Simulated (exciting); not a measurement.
# Core excitons at the Zr L₃ edge of ZrBrN

Aim: the Zr L₃ absorption edge of ZrBrN with the electron–hole interaction treated explicitly, and what each term of the kernel does.

Calculated with exciting sodium; X-ray absorption, core-level Bethe-Salpeter equation, exchange and statically screened direct term, Tamm-Dancoff, all-electron LAPW+lo LDA.

**1. The structure**

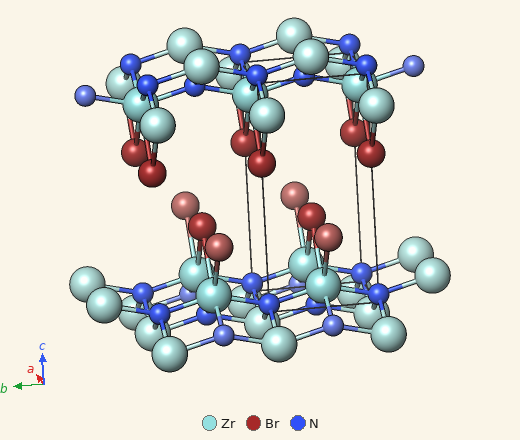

The starting structure, seen from a free direction (zirconium light teal, bromine red, nitrogen blue). 1×2×1 cells are drawn. Some periodic images of atoms are drawn too.

As a file:

```cif
data_structure
_symmetry_space_group_name_H-M 'P 1'
_symmetry_Int_Tables_number 1
_cell_length_a 3.5810
_cell_length_b 4.1160
_cell_length_c 8.7010
_cell_angle_alpha 90.000
_cell_angle_beta 90.000
_cell_angle_gamma 90.000
_cell_volume 128.25
loop_
_atom_site_label
_atom_site_type_symbol
_atom_site_fract_x
_atom_site_fract_y
_atom_site_fract_z
_atom_site_occupancy
Zr1 Zr 0.50000 0.00000 0.90500 1
Zr2 Zr 0.00000 0.50000 0.09500 1
Br3 Br 0.00000 0.00000 0.65000 1
Br4 Br 0.50000 0.50000 0.35000 1
N5 N 0.00000 0.00000 0.03500 1
N6 N 0.50000 0.50000 0.96500 1
```

Differences between curves are given as r.m.s. difference over r.m.s. height.

**2. Ground state**

The species files are the program's own, with muffin-tin radii set in the input.

File input.xml:

```
<input>
  <title>ZrBrN</title>
  <structure speciespath="." autormt="false" epslat="1.0e-5">
    <crystal>
      <basevect>6.7671092510 0.0000000000 0.0000000000</basevect>
      <basevect>0.0000000000 7.7781127275 0.0000000000</basevect>
      <basevect>0.0000000000 0.0000000000 16.4425070074</basevect>
    </crystal>
    <species speciesfile="Zr.xml" rmt="2.240">
      <atom coord="0.5000000000 0.0000000000 0.9050000000"/>
      <atom coord="0.0000000000 0.5000000000 0.0950000000"/>
    </species>
    <species speciesfile="Br.xml" rmt="2.300">
      <atom coord="0.0000000000 0.0000000000 0.6500000000"/>
      <atom coord="0.5000000000 0.5000000000 0.3500000000"/>
    </species>
    <species speciesfile="N.xml" rmt="1.642">
      <atom coord="0.0000000000 0.0000000000 0.0350000000"/>
      <atom coord="0.5000000000 0.5000000000 0.9650000000"/>
    </species>
  </structure>
  <groundstate do="fromscratch" xctype="LDA_PW" ngridk="4 4 2" rgkmax="7" gmaxvr="14" nempty="8" swidth="0.001" maxscl="100" epsengy="1e-5"/>
</input>
```

The run is started by

```bash
$ OMP_NUM_THREADS=1 mpirun -n 2 exciting
```

Log:

```text
EXCITING SODIUM started
********************************************************************************
* Ground-state run starting from atomic densities                              *
********************************************************************************
+ Starting initialization                                                      +
 Lattice vectors (cartesian) :
      6.7671092510      0.0000000000      0.0000000000
      0.0000000000      7.7781127275      0.0000000000
      0.0000000000      0.0000000000     16.4425070074
 Reciprocal lattice vectors (cartesian) :
      0.9284888235      0.0000000000      0.0000000000
      0.0000000000      0.8078033229      0.0000000000
      0.0000000000      0.0000000000      0.3821306145
 Unit cell volume                           :     865.4569236619
 Brillouin zone volume                      :       0.2866118540
 Species :    1 (Zr)
     parameters loaded from                 :    Zr.xml
     name                                   :    zirconium
     nuclear charge                         :     -40.00000000
     electronic charge                      :      40.00000000
     atomic mass                            :  166291.17910000
     muffin-tin radius                      :       2.24000000
     # of radial points in muffin-tin       :     400
     atomic positions (lattice) :
       1 :   0.00000000  0.00000000  0.00000000
       2 :   0.50000000  0.50000000  0.19000000
 Species :    2 (Br)
     parameters loaded from                 :    Br.xml
     name                                   :    bromine
     nuclear charge                         :     -35.00000000
     electronic charge                      :      35.00000000
     atomic mass                            :  145656.08150000
     muffin-tin radius                      :       2.30000000
     # of radial points in muffin-tin       :     350
     atomic positions (lattice) :
       1 :   0.50000000  0.00000000  0.74500000
       2 :   0.00000000  0.50000000  0.44500000
 Species :    3 (N)
     parameters loaded from                 :    N.xml
     name                                   :    nitrogen
     nuclear charge                         :      -7.00000000
     electronic charge                      :       7.00000000
     atomic mass                            :   25532.72506000
     muffin-tin radius                      :       1.64200000
     # of radial points in muffin-tin       :     250
     atomic positions (lattice) :
       1 :   0.50000000  0.00000000  0.13000000
       2 :   0.00000000  0.50000000  0.06000000
 Total number of atoms per unit cell        :       6
 Spin treatment                             :    spin-unpolarised
 Number of Bravais lattice symmetries       :       8
 Number of crystal symmetries               :       8
 k-point grid                               :       4    4    2
 Total number of k-points                   :      18
 k-point set is reduced with crystal symmetries
 R^MT_min * |G+k|_max (rgkmax)              :       7.00000000
 Species with R^MT_min                      :       3 (N)
 Maximum |G+k| for APW functions            :       4.26309379
 Maximum |G| for potential and density      :      14.00000000
 G-vector grid sizes                        :      32    36    75
 Total number of G-vectors                  :   40117
 Maximum angular momentum used for
     APW functions                          :       8
     computing H and O matrix elements      :       8
     potential and density                  :       8
     inner part of muffin-tin               :       2
 Total nuclear charge                       :    -164.00000000
 Total electronic charge                    :     164.00000000
 Total core charge                          :      96.00000000
 Total valence charge                       :      68.00000000
 Number of empty states                     :       8
 Total number of valence states             :      43
 Maximum Hamiltonian size                   :    1208
 Maximum number of plane-waves              :    1144
 Total number of local-orbitals             :      64
 Exchange-correlation type                  :       3
     Perdew-Wang, Phys. Rev. B 45, 13244 (1992)
 Smearing scheme                            :    Gaussian
 Smearing width                             :       0.00100000
 Using multisecant Broyden potential mixing
+ Ending initialization                                                        +
********************************************************************************
* Groundstate module started                                                   *
********************************************************************************
 Output level for this task is set to normal
+ Self-consistent loop started                                                 +
 Density and potential initialised from atomic data
+ SCF iteration number :    1                                                  +
 Total energy                               :    -12505.81131262
 _______________________________________________________________
 Fermi energy                               :         0.14026120
 Kinetic energy                             :     12872.11986960
 Coulomb energy                             :    -24965.76287064
 Exchange energy                            :      -397.45030400
 Correlation energy                         :       -14.71800758
 DOS at Fermi energy (states/Ha/cell)       :         0.00000000
 Electron charges :
     core                                   :        96.00000000
     core leakage                           :         0.00017507
     valence                                :        68.00000000
     interstitial                           :        10.30317317
     charge in muffin-tin spheres :
                  atom     1    Zr          :        36.64575123
                  atom     2    Zr          :        36.64575123
                  atom     3    Br          :        33.12285670
                  atom     4    Br          :        33.12285670
                  atom     5     N          :         7.07980548
                  atom     6     N          :         7.07980548
     total charge in muffin-tins            :       153.69682683
     total charge                           :       164.00000000
 Estimated fundamental gap                  :         0.02426457
        valence-band maximum at    1      0.0000  0.0000  0.0000
     conduction-band minimum at    1      0.0000  0.0000  0.0000
[... further iterations ...]
| Convergence targets achieved. Performing final SCF iteration                 +
 Total energy                               :    -12506.53314899
 _______________________________________________________________
 Fermi energy                               :         0.16533603
 Kinetic energy                             :     12872.76368468
 Coulomb energy                             :    -24967.56650645
 Exchange energy                            :      -397.03612789
 Correlation energy                         :       -14.69419933
 DOS at Fermi energy (states/Ha/cell)       :         0.00000000
 Electron charges :
     core                                   :        96.00000000
     core leakage                           :         0.00017266
     valence                                :        68.00000000
     interstitial                           :        11.11445704
     charge in muffin-tin spheres :
                  atom     1    Zr          :        37.08378745
                  atom     2    Zr          :        37.08378745
                  atom     3    Br          :        33.19345162
                  atom     4    Br          :        33.19345162
                  atom     5     N          :         6.16553241
                  atom     6     N          :         6.16553241
     total charge in muffin-tins            :       152.88554296
     total charge                           :       164.00000000
 Estimated fundamental gap                  :         0.05541998
        valence-band maximum at    1      0.0000  0.0000  0.0000
     conduction-band minimum at    1      0.0000  0.0000  0.0000
+ Self-consistent loop stopped                                                 +
 STATE.OUT is written
********************************************************************************
* Groundstate module stopped                                                   *
********************************************************************************
 Total time spent (seconds)                 :       484.16
| EXCITING SODIUM stopped                                                      =
```

Run time: 8.1 min. Hardware: 2 MPI ranks of Arm Neoverse V1, shared host.

The mesh shows a gap of 1.51 eV. Core levels (Dirac, from the valence top):

| atom | level | energy (eV) |
| --- | --- | --- |
| Zr | 2s1/2 | -2458.9 |
| Zr | 2p1/2 | -2252.0 |
| Zr | 2p3/2 | -2166.3 |
| Zr | 3s1/2 | -396.9 |
| Zr | 3p1/2 | -319.9 |
| Zr | 3p3/2 | -306.2 |
| Zr | 3d3/2 | -169.8 |
| Zr | 3d5/2 | -167.3 |

**3. A richer basis for the empty states**

Each species file gets more local orbitals, built from u and its energy derivative at 0.15 Ha and u at 0.9 Ha.

input.xml is that of step 2.

File SPECIES.xml, added lines:

```
<lo l="L">  <!-- L = 0, 1, 2 -->
  <wf matchingOrder="0" trialEnergy="0.1500" searchE="false"/>
  <wf matchingOrder="1" trialEnergy="0.1500" searchE="false"/>
  <wf matchingOrder="0" trialEnergy="0.9000" searchE="false"/>
</lo>
```

The run is started by

```bash
$ OMP_NUM_THREADS=1 mpirun -n 2 exciting
```

Log:

```text
EXCITING SODIUM started
********************************************************************************
* Ground-state run starting from atomic densities                              *
********************************************************************************
+ Starting initialization                                                      +
[... lattice and species ...]
 Spin treatment                             :    spin-unpolarised
 Number of Bravais lattice symmetries       :       8
 Number of crystal symmetries               :       8
 k-point grid                               :       4    4    2
 Total number of k-points                   :      18
 k-point set is reduced with crystal symmetries
 R^MT_min * |G+k|_max (rgkmax)              :       7.00000000
 Species with R^MT_min                      :       3 (N)
 Maximum |G+k| for APW functions            :       4.26309379
 Maximum |G| for potential and density      :      14.00000000
 G-vector grid sizes                        :      32    36    75
 Total number of G-vectors                  :   40117
 Maximum angular momentum used for
     APW functions                          :       8
     computing H and O matrix elements      :       8
     potential and density                  :       8
     inner part of muffin-tin               :       2
 Total nuclear charge                       :    -164.00000000
 Total electronic charge                    :     164.00000000
 Total core charge                          :      96.00000000
 Total valence charge                       :      68.00000000
 Number of empty states                     :       8
 Total number of valence states             :      43
 Maximum Hamiltonian size                   :    1262
 Maximum number of plane-waves              :    1144
 Total number of local-orbitals             :     118
 Exchange-correlation type                  :       3
     Perdew-Wang, Phys. Rev. B 45, 13244 (1992)
 Smearing scheme                            :    Gaussian
 Smearing width                             :       0.00100000
 Using multisecant Broyden potential mixing
+ Ending initialization                                                        +
********************************************************************************
* Groundstate module started                                                   *
********************************************************************************
 Output level for this task is set to normal
+ Self-consistent loop started                                                 +
 Density and potential initialised from atomic data
+ SCF iteration number :    1                                                  +
 Total energy                               :    -12505.78291933
 _______________________________________________________________
 Fermi energy                               :         0.14025991
 Kinetic energy                             :     12872.11471078
 Coulomb energy                             :    -24965.72659498
 Exchange energy                            :      -397.45280658
 Correlation energy                         :       -14.71822855
 DOS at Fermi energy (states/Ha/cell)       :         0.00000000
 Electron charges :
     core                                   :        96.00000000
     core leakage                           :         0.00017507
     valence                                :        68.00000000
     interstitial                           :        10.30943950
     charge in muffin-tin spheres :
                  atom     1    Zr          :        36.64527221
                  atom     2    Zr          :        36.64527221
                  atom     3    Br          :        33.12261812
                  atom     4    Br          :        33.12261812
                  atom     5     N          :         7.07738993
                  atom     6     N          :         7.07738993
     total charge in muffin-tins            :       153.69056050
     total charge                           :       164.00000000
 Estimated fundamental gap                  :         0.02426490
        valence-band maximum at    1      0.0000  0.0000  0.0000
     conduction-band minimum at    1      0.0000  0.0000  0.0000
[... further iterations ...]
+ SCF iteration number :   34                                                  +
[key lines of the parts left out:]
Total energy                               :    -12506.53616499
Fermi energy                               :         0.16550772
```

It took 15 min on 2 MPI ranks.

The run was cut off at its time limit.

(Part 1 of 3 ends here.)

[Banner, clock and machine lines of the logs are left out without a mark of their own.]

[Logs are printed without paths, hosts, clocks, repeated set-up lines and the standing remarks that a program may print on its own settings, such as how far it seeks lower states.]

[Hosts, paths, dates, database ids (printed as entryN), source tags and the programs' standing remarks are cut or masked in the printed files.]
